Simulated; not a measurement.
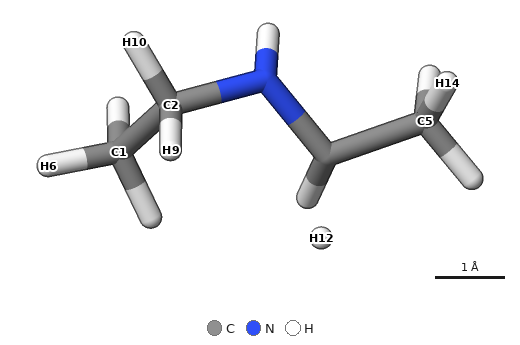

Figure 1. The structure (stick view, seen at a tilt; atoms are numbered from 1 in the order of the input). Sticks are drawn by distance; a stretched bond gets none, so the picture shows separate pieces. Bond lengths as drawn: C–C 1.51 to 1.52 Å, C–H 1.09 to 1.10 Å, C–N 1.45 Å and H–N 1.01 Å.

**Single-point calculation, with input and output: C4H11N**

The run: single-point calculation of C4H11N. Method and program: r2SCAN/6-31G*, RKS.

A bond length was changed on purpose from its optimised value.

### The input
```yaml
crystal:
  periodic: [false, false, false]
  atoms:
    - symbol: C
      position_ang: [-2.280395, -0.236367, -0.589420]
    - symbol: C
      position_ang: [-1.172095, -1.017057, 0.107720]
    - symbol: "N"
      position_ang: [-0.466405, -0.328667, 1.169760]
    - symbol: C
      position_ang: [0.285735, 0.838883, 0.760090]
    - symbol: C
      position_ang: [1.040645, 1.428473, 1.933010]
    - symbol: H
      position_ang: [-2.771955, -0.854407, -1.345510]
    - symbol: H
      position_ang: [-1.898055, 0.655543, -1.090590]
    - symbol: H
      position_ang: [-3.043195, 0.081673, 0.127710]
    - symbol: H
      position_ang: [-0.427005, -1.332567, -0.631550]
    - symbol: H
      position_ang: [-1.589205, -1.937227, 0.529280]
    - symbol: H
      position_ang: [-1.110795, -0.079557, 1.911560]
    - symbol: H
      position_ang: [1.562990, 0.261850, -0.629140]
    - symbol: H
      position_ang: [-0.336325, 1.624583, 0.299230]
    - symbol: H
      position_ang: [1.704535, 0.683433, 2.375810]
    - symbol: H
      position_ang: [1.636225, 2.289643, 1.622190]
    - symbol: H
      position_ang: [0.350445, 1.768563, 2.711160]
basis:
  gaussian:
    orbitals: 6-31G_st_-spherical.json
hamiltonian:
  xc: r2scan
accuracy: high
output: {orbitals: {seedname: orbitals}}
```

Run as:
```bash
dft run in.yaml --threads 1 --pin off --max-ram 3480MiB --events-out events.jsonl --progress --plain --runs-dir runs
```

### Log
```
Functional definition: r2SCAN
  name "r2SCAN"
  parameter k0 = 0.174
  parameter k1 = 0.065
  parameter a1 = 4.9479
  exchange = r2scan_x(k0 = k0, k1 = k1, a1 = a1)
  correlation = r2scan_c
2428 factors; integrals over basis functions are off by at most 6.4e-9 eV
mean field evaluation 1: about -5798.7954 eV, gradient 6.7e1 eV
mean field evaluation 2: about -5778.2601 eV, gradient 1.0e2 eV
mean field evaluation 4: about -5810.2955 eV, gradient 4.8e0 eV
mean field evaluation 8: about -5810.3429 eV, gradient 5.8e-1 eV
mean field evaluation 16: about -5810.3440 eV, gradient 3.3e-5 eV
mean field -5810.34401271 eV, -213.5262040745 hartree, gradient 1.1e-8 eV, S^2 0.000000; 0 other end points of the search recorded, 0 dependent functions left out
reference -5810.34401335 eV, -213.5262040979 hartree; 21, 21 occupied and 71, 71 virtual orbitals, 2428 factors
Total energy: -5810.34401335 eV, -213.5262040979 hartree
```

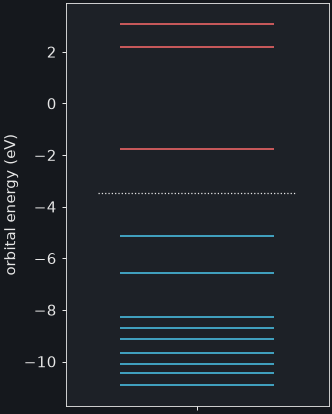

Figure 2. Orbital energies near the frontier; the dotted line parts filled from empty levels, and levels within 0.02 eV of each other stand side by side. Highest filled −5.15 eV, lowest empty −1.76 eV, 3.39 eV apart.

### Results in brief

- outcome: converged
- total energy: −213.526204 hartree
- basis functions: 92
- SCF solution under orbital rotations: stable
- HOMO: −5.15 eV
- LUMO: −1.76 eV
- hardware: 1 thread of Arm Neoverse V1, 24 GiB of memory available, shared host
- wall time: 22 s
- peak memory: 0.35 GiB
